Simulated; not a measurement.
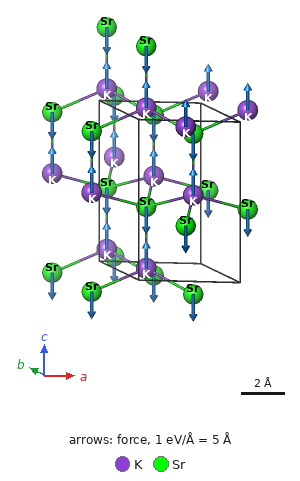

Starting geometry of crystalline KSr (built on the wurtzite_186 type) (coarse preliminary run) with the computed forces as blue arrows. Style: ball-and-stick. Shown: the cell of the calculation, repeated 1 × 2 × 1 with one cell outlined, slightly off an axis.

Case: wurtzite type (P6_3mc, No. 186).

Theory: DFT PBE, scalar-relativistic, plane waves, PAW. Settings: plane-wave cutoff 420 eV; k-point mesh 6 × 6 × 2; occupations gaussian; smearing width 0.1 eV; no spin polarisation; cell and atoms relaxed; force threshold 0.04 eV/Å; at most 70 steps.

> What follows when this structure is relaxed?

It isn't relaxed: the largest force vector, on Sr atoms, is 0.26 eV/Å. The atoms end up moving mostly along the starting forces (cosine between the two patterns 1.00). The largest moves relative to the cell, 0.97 Å, are those of K and Sr atoms. Largest moves by element: Sr 0.97 Å, K 0.97 Å. The drawn cell changes as follows: a = b 4.789 → 4.295 Å (−10.3 %), c 7.669 → 16.130 Å (+110.3 %); the volume changes by +69.2 %. Among the contacts that change: K–Sr 2.909 → 4.566 Å, K–Sr 2.930 → 4.231 Å, K–K 4.789 → 4.295 Å, Sr–Sr 4.789 → 4.295 Å. Among the angles between lasting bonds that change: K–Sr–K 110.8° → 56.1°, Sr–K–Sr 110.8° → 56.1°, K–Sr–K 108.1° → 147.1°. The space group stays P6_3mc (No. 186). After 29 accepted moves (33 points after the start) the energy has fallen by 1374 meV per atom. The largest force component goes from 0.26 to 0.0054 eV/Å. Pressure: 6.60 GPa at the start and 0.00 GPa at the end. The line search rejected the trial step at point 15 of the run, counted from 0. The SCF was repeated 3 times at an unchanged geometry on a basis and grid sized afresh for the cell, which shifted the energy by 176 meV per atom at most.

Limits of the set-up: the k-point mesh may be coarse for a cell with partly filled bands.

Cost: the PBE cell relaxation behind this (4 atoms in its input) took 2.9 min (wall time) on one thread of Arm Neoverse V1, with a peak memory of 0.4 GiB. The command was `dft run input.yaml --threads 1 --pin off --max-ram 2560MiB --backend cpu --events-out ev --progress --plain --runs-dir out`. The host was shared with other jobs. The program was a development build.
